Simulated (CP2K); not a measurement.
# SVWN5/aug-cc-pVDZ run of CH4S2 (methyl hydrodisulfide)

What is the vertical ionisation energy of CH4S2 (methyl hydrodisulfide) at SVWN5/aug-cc-pVDZ? 

The results are computed with CP2K 2026.2.

3 further runs of the same task are left out: 1 that didn't finish, 2 set aside as unsound or not needed.

### Step 1. The structure to begin with

The species is CH4S2 (7 atoms), meant as a singlet with charge 0. SMILES: `CSS`. Geometry: relaxed at PBE0-D4/def2-TZVP. This is one conformer, not always the lowest.

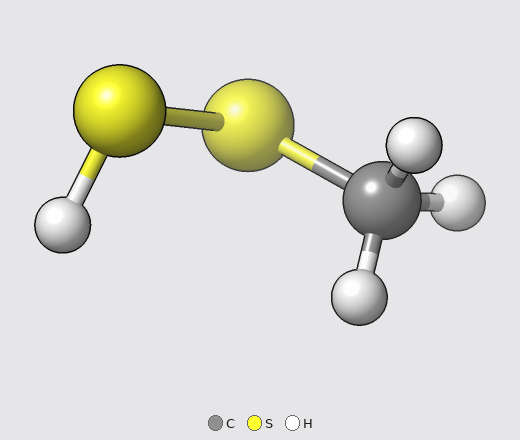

Viewed from a chosen angle; carbon grey, sulfur yellow, hydrogen white.

### Step 2. The energy at SVWN5/aug-cc-pVDZ

Input file calc.inp:

```
&FORCE_EVAL
  METHOD Quickstep
  &DFT
    BASIS_SET_FILE_NAME ./aug_cc_pvdz.basis
    POTENTIAL_FILE_NAME POTENTIAL
    CHARGE 0
    MULTIPLICITY 1
    &QS
      METHOD GAPW
      EPS_DEFAULT 1.0E-10
    &END QS
    &MGRID
      CUTOFF 280
      REL_CUTOFF 50
      NGRIDS 4
    &END MGRID
    &POISSON
      PERIODIC NONE
      POISSON_SOLVER MULTIPOLE
    &END POISSON
    &SCF
      SCF_GUESS ATOMIC
      EPS_SCF 1.0E-07
      MAX_SCF 80
      ADDED_MOS 10
      &DIAGONALIZATION
        ALGORITHM STANDARD
      &END DIAGONALIZATION
      &MIXING
        METHOD BROYDEN_MIXING
        ALPHA 0.4
        NBUFFER 4
      &END MIXING
    &END SCF
    &XC
      &XC_FUNCTIONAL
        &LDA_X
        &END LDA_X
        &LDA_C_VWN
        &END LDA_C_VWN
      &END XC_FUNCTIONAL
    &END XC
    ! extra output
    &PRINT
      &MOMENTS
        PERIODIC F
        REFERENCE COM
        MAX_MOMENT 1
      &END MOMENTS
      &MO ON
        ENERGIES T
        OCCUPATION_NUMBERS T
        NDIGITS 6
        &EACH
          QS_SCF 0
        &END EACH
        ADD_LAST NUMERIC
      &END MO
      &LOWDIN ON
      &END LOWDIN
      &HIRSHFELD OFF
      &END HIRSHFELD
    &END PRINT
  &END DFT
  ! atoms, cell and kinds
  &SUBSYS
    &CELL
      ABC [angstrom] 12.1 11.7 10.8
      PERIODIC NONE
    &END CELL
    &COORD
      C      5.104100     6.788000     5.142250
      S      6.272500     6.570400     6.497350
      S      7.800700     5.544900     5.624550
      H      4.691300     5.831400     4.822650
      H      5.576500     7.296300     4.302650
      H      4.299300     7.413200     5.536550
      H      7.349400     4.286800     5.805350
    &END COORD
    &KIND C
      BASIS_SET aug-cc-pVDZ
      POTENTIAL ALL
      LEBEDEV_GRID 194
      RADIAL_GRID 100
    &END KIND
    &KIND S
      BASIS_SET aug-cc-pVDZ
      POTENTIAL ALL
      LEBEDEV_GRID 194
      RADIAL_GRID 100
    &END KIND
    &KIND H
      BASIS_SET aug-cc-pVDZ
      POTENTIAL ALL
      LEBEDEV_GRID 194
      RADIAL_GRID 100
    &END KIND
  &END SUBSYS
&END FORCE_EVAL

&GLOBAL
  PROJECT_NAME calc
  RUN_TYPE ENERGY
  PRINT_LEVEL MEDIUM
&END GLOBAL
```

The run is started by

```console
OMP_NUM_THREADS=1 cp2k.psmp calc.inp > calc.out
```

Standard output:

```text
CP2K| version string:                                       CP2K version 2026.2
[...]
 GLOBAL| Method name                                                        CP2K
[...]
 GLOBAL| Run type                                                         ENERGY
[...]
 DFT| Spin restricted Kohn-Sham (RKS) calculation                            RKS
 DFT| Multiplicity                                                             1
[...]
 DFT| Charge                                                                   0
[...]
 FUNCTIONAL| LDA_X:
[...]
 FUNCTIONAL| LDA_C_VWN:
[...]
 QS| Method:                                                                GAPW
[...]
 QS| Density cutoff [a.u.]:                                                140.0
[...]
 QS| Relative density cutoff [a.u.]:                                        25.0
[...]
                             - Atoms:                                          7
[...]
                             - Spherical basis functions:                    113
[...]
 Number of electrons:                                                         42
[...]
     1 NoMix/Diag. 0.40E+00    0.9     1.01008428      -834.1558842784 -8.34E+02
[...]
    34 Broy./Diag. 0.40E+00    1.1     0.00000008      -833.7783060193 -2.50E-08
  *** SCF run converged in    34 steps ***
[...]
  Overlap energy of the core charge distribution:               0.00000288216492
  Self energy of the core charge distribution:               -378.64162671220885
  Core Hamiltonian energy:                                   -461.92859091740451
  Hartree energy:                                             105.41723037429749
  Exchange-correlation energy:                                -13.24440586999062
[...]
                     Mulliken Population Analysis
 #  Atom  Element  Kind  Atomic population                           Net charge
       1     C        1          5.439608                              0.560392
       2     S        2         15.954134                              0.045866
       3     S        2         16.065232                             -0.065232
       4     H        3          1.200074                             -0.200074
       5     H        3          1.191107                             -0.191107
       6     H        3          1.207867                             -0.207867
       7     H        3          0.941978                              0.058022
 # Total charge                             42.000000                  0.000000
[...]
  Dipole moment [Debye]
    X= -0.1491948E+01 Y= -0.4788680E+00 Z= -0.1005677E+01  Total=      1.8618839
 ENERGY| Total FORCE_EVAL ( QS ) energy [hartree]           -833.778306019264392
[...]
```

Wall time 36 s (1 thread of Arm Neoverse V1, shared host); peak memory 1.1 GiB.

### Step 3. The doublet cation

Input file mol.inp:

```
&GLOBAL
 PROJECT mol
 RUN_TYPE ENERGY
 PRINT_LEVEL MEDIUM
&END
&FORCE_EVAL
 METHOD QUICKSTEP
 &DFT
  BASIS_SET_FILE_NAME ./aug_cc_pvdz.basis
  POTENTIAL_FILE_NAME POTENTIAL
  CHARGE 1
  MULTIPLICITY 2
  UNRESTRICTED_KOHN_SHAM T
  &QS
   METHOD GAPW
   EPS_DEFAULT 1.0E-10
  &END
  &MGRID
   CUTOFF 280
   REL_CUTOFF 50
   NGRIDS 4
  &END
  &POISSON
   PERIODIC NONE
   POISSON_SOLVER MULTIPOLE
  &END
  &SCF
   SCF_GUESS ATOMIC
   EPS_SCF 1.0E-06
   MAX_SCF 40
   &OT
    MINIMIZER DIIS
    PRECONDITIONER FULL_ALL
   &END
   &OUTER_SCF
    EPS_SCF 1.0E-06
    MAX_SCF 10
   &END
  &END
  &XC
   &XC_FUNCTIONAL
    &LDA_X
    &END
    &LDA_C_VWN
    &END
   &END
  &END
  &PRINT
   &MOMENTS
    PERIODIC F
    REFERENCE COM
    MAX_MOMENT 1
   &END
   &MO_CUBES
    NLUMO 5
    NHOMO -1
    WRITE_CUBE F
   &END
   &LOWDIN ON
   &END
   &HIRSHFELD OFF
   &END
   &MO_MOLDEN ON
    NDIGITS 8
    NLUMO 5
   &END
  &END
 &END
 &SUBSYS
  &CELL
   ABC 12.1 11.7 10.8
   PERIODIC NONE
  &END
  &COORD
   UNIT bohr
   C     -1.4318455     1.0034446    -0.4809353
   S      0.7761105     0.5922402     2.0798326
   S      3.6639900    -1.3456740     0.4304796
   H     -2.2119244    -0.8042674    -1.0848918
   H     -0.5391389     1.9639924    -2.0675494
   H     -2.9526971     2.1849013     0.2641837
   H      2.8111566    -3.7231384     0.7721421
  &END
  &TOPOLOGY
   &CENTER_COORDINATES
   &END
  &END
  &KIND C
   BASIS_SET aug-cc-pVDZ
   POTENTIAL ALL
   LEBEDEV_GRID 194
   RADIAL_GRID 100
  &END
  &KIND S
   BASIS_SET aug-cc-pVDZ
   POTENTIAL ALL
   LEBEDEV_GRID 194
   RADIAL_GRID 100
  &END
  &KIND H
   BASIS_SET aug-cc-pVDZ
   POTENTIAL ALL
   LEBEDEV_GRID 194
   RADIAL_GRID 100
  &END
 &END
&END
```

The run is started by

```console
OMP_NUM_THREADS=1 cp2k.psmp -i mol.inp > mol.out 2>&1
```

Standard output, shortened:

```text
CP2K| version string:                                       CP2K version 2026.2
[...]
 GLOBAL| Method name                                                        CP2K
[...]
 GLOBAL| Run type                                                         ENERGY
[...]
 DFT| Spin unrestricted (spin-polarized) Kohn-Sham calculation               UKS
 DFT| Multiplicity                                                             2
[...]
 DFT| Charge                                                                   1
[...]
 FUNCTIONAL| LDA_X:
[...]
 FUNCTIONAL| LDA_C_VWN:
[...]
 QS| Method:                                                                GAPW
[...]
 QS| Density cutoff [a.u.]:                                                140.0
[...]
 QS| Relative density cutoff [a.u.]:                                        25.0
[...]
                             - Atoms:                                          7
[...]
                             - Spherical basis functions:                    113
[...]
 Number of electrons:                                                         21
[...]
     1 OT DIIS     0.15E+00    1.4     0.20302044      -788.3777969208 -7.88E+02
[...]
    13 OT DIIS     0.15E+00    1.6     0.00000056      -833.4417966703 -1.09E-09
  *** SCF run converged in    13 steps ***
[...]
  Overlap energy of the core charge distribution:               0.00000288216561
  Self energy of the core charge distribution:               -378.64162671220885
  Core Hamiltonian energy:                                   -462.21328590364368
  Hartree energy:                                             105.77563266613724
  Exchange-correlation energy:                                -12.93772914007739
[...]
 WARNING : did not converge in ot_eigensolver
 number of iterations          299  exceeded maximum
 current gradient / target gradient   1.5770799444290298E-004  /    1.0000000000000001E-005
[...]
 WARNING : did not converge in ot_eigensolver
 number of iterations          299  exceeded maximum
 current gradient / target gradient   7.6782732720876511E-005  /    1.0000000000000001E-005
[...]
  Dipole moment [Debye]
    X= -0.2057349E+01 Y= -0.6247235E+00 Z= -0.1100167E+01  Total=      2.4152294
[...]
 HOMO - LUMO gap [eV] :    0.109847
 ENERGY| Total FORCE_EVAL ( QS ) energy [hartree]           -833.441796670329040
[...]
```

Run time: 95 s. Hardware: 1 thread of Arm Neoverse V1, shared host; peak memory 0.82 GiB.

### Step 4. Outcome

At SVWN5/aug-cc-pVDZ:

| quantity | value |
| --- | --- |
| singlet CH4S2: total energy | -833.77831 Eh |
| singlet CH4S2: dipole moment | 1.86 D |
| singlet CH4S2: HOMO energy | -5.81 eV |
| singlet CH4S2: LUMO energy | -1.81 eV |
| singlet CH4S2: HOMO–LUMO gap | 4.00 eV |
| doublet cation: total energy | -833.44180 Eh |
| doublet cation: HOMO energy (highest over α and β) | -12.59 eV |
| doublet cation: LUMO energy (lowest over α and β) | -12.48 eV |
| doublet cation: ⟨S²⟩ | 0.751 |
| vertical ionisation energy (to the doublet cation) | 9.157 eV |

Removing an electron at fixed nuclei costs 9.16 eV (211 kcal/mol). The negative HOMO energy of the first species, 5.81 eV, lies 3.35 eV below that difference.
